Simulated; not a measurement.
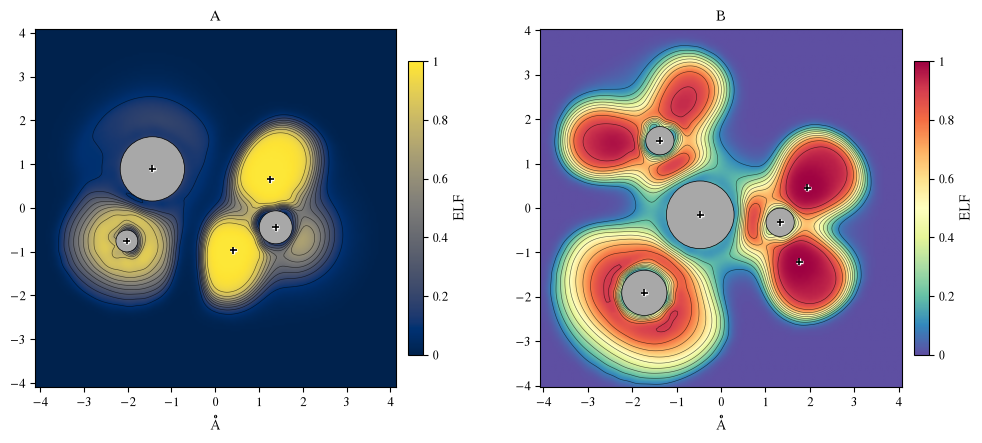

The electron localisation function of 2 systems, each on a plane through atoms (crosses mark nuclei in the plane; grey discs cover the cores).

All numbers below come from RKS B3LYP/def2-SVP.

System 1: Cl$_{2}$FGa···CH$_{4}$, the plane of atoms H5, C2 and H9. 

```yaml
atoms:
  - { symbol: Ga, position_ang: [-0.0606, -0.5682, -0.5179] }
  - { symbol: C, position_ang: [-0.0421, -0.2239, 2.5843] }
  - { symbol: H, position_ang: [-0.9612, -0.0774, 3.1682] }
  - { symbol: H, position_ang: [0.8301, -0.2657, 3.2512] }
  - { symbol: H, position_ang: [0.0822, 0.6364, 1.9068] }
  - { symbol: Cl, position_ang: [1.8769, 0.2587, -0.8488] }
  - { symbol: Cl, position_ang: [-1.8647, 0.5171, -0.8539] }
  - { symbol: F, position_ang: [-0.1781, -2.2731, -0.1453] }
  - { symbol: H, position_ang: [-0.1147, -1.1782, 2.0399] }
```

System 2: ClGaH$_{4}$N$_{2}$···HF, the plane of atoms N2, Ga1 and Cl5. Not at a stationary point (largest force 1.0 eV/Å).

| atom | x (Å) | y (Å) | z (Å) |
| --- | --- | --- | --- |
| Ga | -0.0859 | 0.2213 | 0.1747 |
| N | -0.0059 | 0.0031 | 2.0620 |
| H | -0.8586 | 0.2198 | 2.5757 |
| H | 0.7802 | 0.4745 | 2.5064 |
| Cl | 1.7761 | 0.7400 | -0.7938 |
| N | -1.6301 | 0.1849 | -0.7798 |
| H | -2.4488 | -0.2869 | -0.4065 |
| H | -1.5786 | 0.0712 | -1.7881 |
| F | 0.3927 | -2.5875 | 0.6899 |
| H | 0.3712 | -2.1401 | 1.5061 |

**Match each panel to its system.**

Panel A is system 1, Cl$_{2}$FGa···CH$_{4}$: the plane holds Ga, C, H and F. Ga1···H9 (2.63 Å): the ELF dips to about 0.05 between them. Panel B is system 2, ClGaH$_{4}$N$_{2}$···HF: the plane holds Ga, N, Cl and H. Ga–N (1.82 Å): the ELF peaks at about 0.85 in the valence shell of N, 0.6 Å from its nucleus, and is about 0.35 at the midpoint.

Of two timed runs behind this (B3LYP/def2-SVP relaxation; inputs of 9 to 10 atoms), the shorter needed 15 s of wall time and the longer 45 s, on 4 threads of Intel Xeon Platinum 8259CL (Skylake/Cascade Lake) or Intel Xeon Platinum 8488C (Sapphire Rapids). Launch command: `dft run input.yaml --threads 4 --pin off --max-ram 5120MiB --backend cpu --events-out ev --progress --plain --runs-dir out`. The hosts were shared, and the program was a development build.
